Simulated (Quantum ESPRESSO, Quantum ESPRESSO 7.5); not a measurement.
# Complex bands of CsCl (caesium chloride type) under compression and tension

Aim: the equilibrium lattice constant of CsCl (caesium chloride type), and how gap and tunnelling decay along [001] change around it.

Program: Quantum ESPRESSO 7.5. Level of theory: plane-wave DFT, PBE, GBRV ultrasoft pseudopotentials. Results are calculated unless marked as measured.

The structure was built from a prototype and need not be the compound's stable phase.

## 1. The starting structure

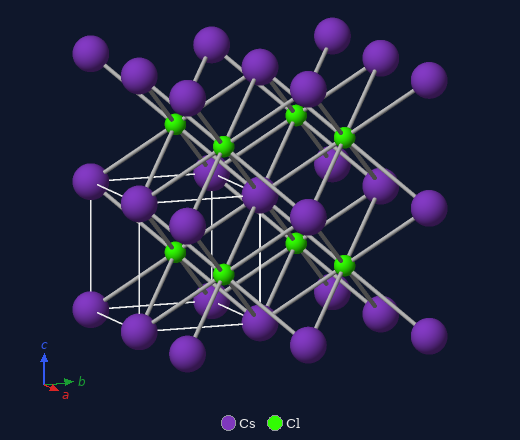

The cell as given, from the side, with the c axis up (caesium purple, chlorine green). 2×2×2 cells are drawn. Some periodic images of atoms are drawn too.

## 2. SCF with pw.x, a = 3.892 Å

pwcond needs a cell whose third axis lies along the current and stands perpendicular to the other two.

The input, a0.scf.in:

```
&control
  prefix = 'a0.scf'
  outdir = './out'
  pseudo_dir = './pseudo'
  calculation = 'scf'
  tprnfor = .true.
/
&system
  ibrav = 0
  nat = 2
  ntyp = 2
  ecutwfc = 40
  ecutrho = 200
  occupations = 'fixed'
  nbnd = 12
/
&electrons
  conv_thr = 1e-09
  mixing_beta = 0.6
  electron_maxstep = 120
/
ATOMIC_SPECIES
  Cs  132.9055  cs_pbe_v1.uspp.F.UPF
  Cl  35.4500  cl_pbe_v1.4.uspp.F.UPF
CELL_PARAMETERS angstrom
  3.89200000000000 0.00000000000000 0.00000000000000
  0.00000000000000 3.89200000000000 0.00000000000000
  0.00000000000000 0.00000000000000 3.89200000000000
ATOMIC_POSITIONS crystal
  Cs  0.000000000000 0.000000000000 0.000000000000
  Cl  0.500000000000 0.500000000000 0.500000000000
K_POINTS automatic
  6 6 6 0 0 0
```

Run with:

```sh
> OMP_NUM_THREADS=1 mpirun -n 2 pw.x -nk 2 -in a0.scf.in > a0.scf.out
```

The program printed:

```text
Program PWSCF v.7.5 starts
[citation notice left out]

     Parallel version (MPI & OpenMP), running on       2 processor cores
     Number of MPI processes:                 2
     Threads/MPI process:                     1

     MPI processes distributed on     1 nodes
[...]
Current dimensions of program PWSCF are:
     Max number of different atomic species (ntypx) = 10
     Max number of k-points (npk) =  40000
     Max angular momentum in pseudopotentials (lmaxx) =  4
     Message from routine setup:
     using ibrav=0 with symmetry is DISCOURAGED, use correct ibrav instead

     K-points division:     npool     =       2
     Subspace diagonalization in iterative solution of the eigenvalue problem:
     a serial algorithm will be used

     G-vector sticks info
     --------------------
     sticks:   dense  smooth     PW     G-vecs:    dense   smooth      PW
     Sum         869     681    221                19093    13613    2373

     Using Slab Decomposition

     bravais-lattice index     =            0
     lattice parameter (alat)  =       7.3548  a.u.
     unit-cell volume          =     397.8461 (a.u.)^3
     number of atoms/cell      =            2
     number of atomic types    =            2
     number of electrons       =        16.00
     number of Kohn-Sham states=           12
     kinetic-energy cutoff     =      40.0000  Ry
     charge density cutoff     =     200.0000  Ry
     scf convergence threshold =      1.0E-09
     mixing beta               =       0.6000
     number of iterations used =            8  plain     mixing
     Exchange-correlation=  SLA  PW   PBX  PBC
                           (   1   4   3   4   0   0   0)

     celldm(1)=   7.354814  celldm(2)=   0.000000  celldm(3)=   0.000000
     celldm(4)=   0.000000  celldm(5)=   0.000000  celldm(6)=   0.000000

     crystal axes: (cart. coord. in units of alat)
               a(1) = (   1.000000   0.000000   0.000000 )
               a(2) = (   0.000000   1.000000   0.000000 )
               a(3) = (   0.000000   0.000000   1.000000 )

     reciprocal axes: (cart. coord. in units 2 pi/alat)
               b(1) = (  1.000000  0.000000  0.000000 )
               b(2) = (  0.000000  1.000000  0.000000 )
               b(3) = (  0.000000  0.000000  1.000000 )

     PseudoPot. # 1 for Cs read from file:
     ./pseudo/cs_pbe_v1.uspp.F.UPF
     Pseudo is Ultrasoft + core correction, Zval =  9.0
     Generated by new atomic code, or converted to UPF format
     Using radial grid of  905 points,  6 beta functions with:
                l(1) =   0
                l(2) =   0
                l(3) =   1
                l(4) =   1
                l(5) =   2
                l(6) =   2
     Q(r) pseudized with  6 coefficients,  rinner =    1.500   1.500   1.500
                                                       1.500   1.500

     PseudoPot. # 2 for Cl read from file:
     ./pseudo/cl_pbe_v1.4.uspp.F.UPF
     Pseudo is Ultrasoft + core correction, Zval =  7.0
     Generated by new atomic code, or converted to UPF format
     Using radial grid of  909 points,  6 beta functions with:
                l(1) =   0
                l(2) =   0
                l(3) =   1
                l(4) =   1
                l(5) =   2
                l(6) =   2
     Q(r) pseudized with  8 coefficients,  rinner =    1.300   1.300   1.300
                                                       1.300   1.300

     atomic species   valence    mass     pseudopotential
     Cs                9.00   132.90550     Cs( 1.00)
     Cl                7.00    35.45000     Cl( 1.00)

     48 Sym. Ops., with inversion, found

   Cartesian axes

     site n.     atom                  positions (alat units)
         1        Cs     tau(   1) = (   0.0000000   0.0000000   0.0000000  )
         2        Cl     tau(   2) = (   0.5000000   0.5000000   0.5000000  )

     number of k points=    20
                       cart. coord. in units 2pi/alat
        k(    1) = (   0.0000000   0.0000000   0.0000000), wk =   0.0092593
        k(    2) = (   0.0000000   0.0000000   0.1666667), wk =   0.0555556
        k(    3) = (   0.0000000   0.0000000   0.3333333), wk =   0.0555556
        k(    4) = (   0.0000000   0.0000000  -0.5000000), wk =   0.0277778
        k(    5) = (   0.0000000   0.1666667   0.1666667), wk =   0.1111111
        k(    6) = (   0.0000000   0.1666667   0.3333333), wk =   0.2222222
        k(    7) = (   0.0000000   0.1666667  -0.5000000), wk =   0.1111111
        k(    8) = (   0.0000000   0.3333333   0.3333333), wk =   0.1111111
        k(    9) = (   0.0000000   0.3333333  -0.5000000), wk =   0.1111111
        k(   10) = (   0.0000000  -0.5000000  -0.5000000), wk =   0.0277778
[...]
k(   20) = (  -0.5000000  -0.5000000  -0.5000000), wk =   0.0092593

     Dense  grid:    19093 G-vectors     FFT dimensions: (  36,  36,  36)

     Smooth grid:    13613 G-vectors     FFT dimensions: (  30,  30,  30)

     Estimated max dynamical RAM per process >      45.70 MB

     Estimated total dynamical RAM >      86.74 MB

     Check: negative core charge=   -0.000001

     Initial potential from superposition of free atoms

     starting charge      15.9606, renormalised to      16.0000

     negative rho (up, down):  1.561E-02 0.000E+00
     Starting wfcs are   17 randomized atomic wfcs

     total cpu time spent up to now is        1.1 secs

     per-process dynamical memory:    45.5 Mb

     Self-consistent Calculation

     iteration #  1     ecut=    40.00 Ry     beta= 0.60
     Davidson diagonalization with overlap
     ethr =  1.00E-02,  avg # of iterations =  4.2

     Threshold (ethr) on eigenvalues was too large:
     Diagonalizing with lowered threshold

     Davidson diagonalization with overlap
     ethr =  4.53E-04,  avg # of iterations =  1.6

     negative rho (up, down):  1.610E-02 0.000E+00

     total cpu time spent up to now is        1.6 secs

     total energy              =     -96.60208610 Ry
     estimated scf accuracy    <       0.06996719 Ry

     iteration #  2     ecut=    40.00 Ry     beta= 0.60
[...]
negative rho (up, down):  1.555E-02 0.000E+00

[...]
total energy              =     -96.62340516 Ry
     estimated scf accuracy    <       0.00928457 Ry

     iteration #  3     ecut=    40.00 Ry     beta= 0.60
[...]
negative rho (up, down):  1.527E-02 0.000E+00

[...]
total energy              =     -96.62493018 Ry
     estimated scf accuracy    <       0.00045733 Ry

     iteration #  4     ecut=    40.00 Ry     beta= 0.60
[...]
negative rho (up, down):  1.530E-02 0.000E+00

[...]
total energy              =     -96.62498496 Ry
     estimated scf accuracy    <       0.00001743 Ry

     iteration #  5     ecut=    40.00 Ry     beta= 0.60
[...]
negative rho (up, down):  1.531E-02 0.000E+00

[...]
total energy              =     -96.62499328 Ry
     estimated scf accuracy    <       0.00000033 Ry

     iteration #  6     ecut=    40.00 Ry     beta= 0.60
[...]
negative rho (up, down):  1.531E-02 0.000E+00

[...]
total energy              =     -96.62499387 Ry
     estimated scf accuracy    <          5.0E-09 Ry

     iteration #  7     ecut=    40.00 Ry     beta= 0.60
[...]
negative rho (up, down):  1.530E-02 0.000E+00

[...]
End of self-consistent calculation

          k = 0.0000 0.0000 0.0000 (  1743 PWs)   bands (ev):

   -14.5160  -7.7377  -0.8562  -0.8562  -0.8562   4.7242   4.7242   4.7242
     9.8781   9.8781  10.8967  15.3227

          k = 0.0000 0.0000 0.1667 (  1723 PWs)   bands (ev):

   -14.4746  -7.7731  -1.0564  -0.7918  -0.7918   4.2564   4.6178   4.6178
    10.0943  10.6812  11.6714  15.0759

          k = 0.0000 0.0000 0.3333 (  1727 PWs)   bands (ev):

   -14.3892  -7.8538  -1.3873  -0.6550  -0.6550   3.4865   4.3929   4.3929
    10.6810  12.3550  13.4560  14.5083

          k = 0.0000 0.0000-0.5000 (  1686 PWs)   bands (ev):

   -14.3449  -7.8993  -1.5233  -0.5818  -0.5818   3.1514   4.2739   4.2739
    11.1644  13.2177  13.5536  14.8077

          k = 0.0000 0.1667 0.1667 (  1715 PWs)   bands (ev):

   -14.4353  -7.7858  -1.2049  -0.8783  -0.7335   3.9928   4.5528   4.5741
    10.5683  11.1814  12.0389  14.6775

          k = 0.0000 0.1667 0.3333 (  1711 PWs)   bands (ev):

   -14.3541  -7.8201  -1.5226  -0.9783  -0.6105   3.6201   4.3867   4.4094
    11.1196  12.4074  12.9192  14.0378

[...]
highest occupied, lowest unoccupied level (ev):     4.7242    9.8781

!    total energy              =     -96.62499387 Ry
     estimated scf accuracy    <          4.1E-10 Ry

     The total energy is the sum of the following terms:
     one-electron contribution =      -1.29448614 Ry
     hartree contribution      =       8.44576278 Ry
     xc contribution           =     -39.88714976 Ry
     ewald contribution        =     -63.88912076 Ry

     convergence has been achieved in   7 iterations

     negative rho (up, down):  1.530E-02 0.000E+00

     Forces acting on atoms (cartesian axes, Ry/au):

     atom    1 type  1   force =     0.00000000    0.00000000    0.00000000
     atom    2 type  2   force =     0.00000000    0.00000000    0.00000000

     Total force =     0.000000     Total SCF correction =     0.000000

[...]
=------------------------------------------------------------------------------=
   JOB DONE.
=------------------------------------------------------------------------------=
```

Run time: 4.2 s. Hardware: 2 MPI ranks of Intel Xeon Platinum 8488C (Sapphire Rapids), shared host; peak memory 0.19 GiB.

This step gave:

| Quantity | Value |
| --- | --- |
| free energy | -1314.6500 eV |
| valence top, on the run's zero | 4.724 eV |
| conduction bottom, on the run's zero | 9.878 eV |
| gap by band count | 5.154 eV |

(Continued in part 2 of 4.)

[Logs are printed without paths, hosts, clocks, repeated set-up lines and the standing remarks that a program may print on its own settings, such as how far it seeks lower states.]

[Hosts, paths, dates, database ids (printed as entryN), source tags and the programs' standing remarks are cut or masked in the printed files.]

[Maps of the electrostatic potential energy from the unnamed code leave out the sawtooth potential of an applied field or a dipole correction, so their vacuum need not be flat; planar profiles and work functions include it.]
